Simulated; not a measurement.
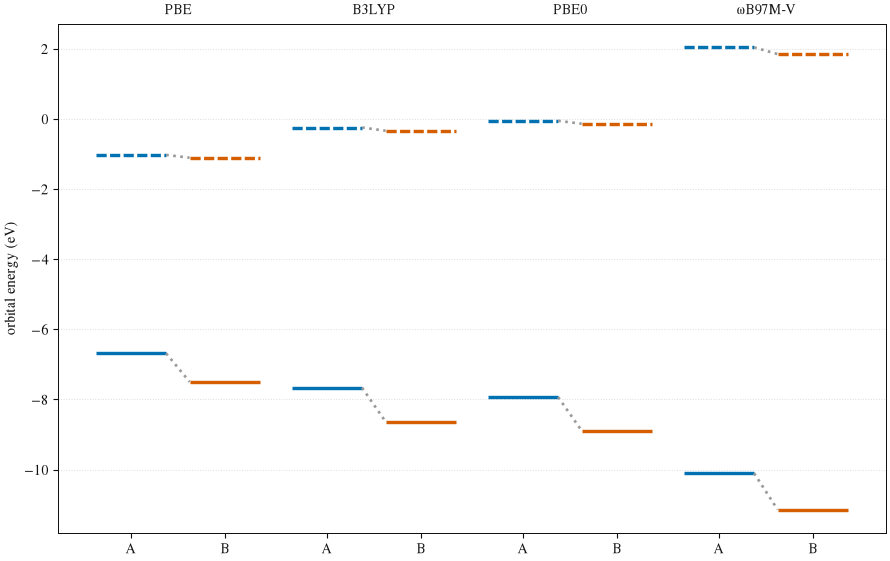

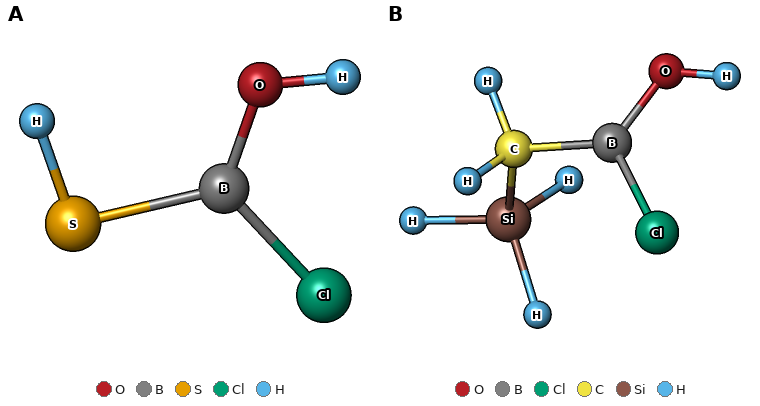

One change: A, BH₂SOCl (SMILES OB(S)Cl), becomes B, CH₆BClOSi (SMILES OB(Cl)C[SiH3]). SH on B is replaced by CH₅Si (bound through C). HOMO (solid) and LUMO (dashed) computed in def2-TZVPP at PBE0-D4/def2-TZVP geometries, both minima by their frequencies, gas phase. Empty levels above zero depend strongly on the basis.

Question: What does the change do to HOMO and LUMO?

Answer: PBE: the HOMO falls by 0.81 eV, the LUMO falls by 0.08 eV, and the separation goes from 5.66 to 6.39 eV. B3LYP: the HOMO falls by 0.97 eV, the LUMO falls by 0.09 eV, and the separation goes from 7.42 to 8.30 eV. PBE0: the HOMO falls by 0.96 eV, the LUMO falls by 0.08 eV, and the separation goes from 7.88 to 8.75 eV. ωB97M-V: the HOMO falls by 1.04 eV, the LUMO falls by 0.19 eV, and the separation goes from 12.14 to 12.99 eV.

Question: Do the functionals agree on the effect?

Answer: They agree on the direction for both levels; the HOMO shift lies between −1.04 and −0.81 eV and the LUMO shift between −0.19 and −0.08 eV, while the separations themselves differ by up to 6.6 eV between functionals.

Known limits of this run: one conformer of each flexible molecule.
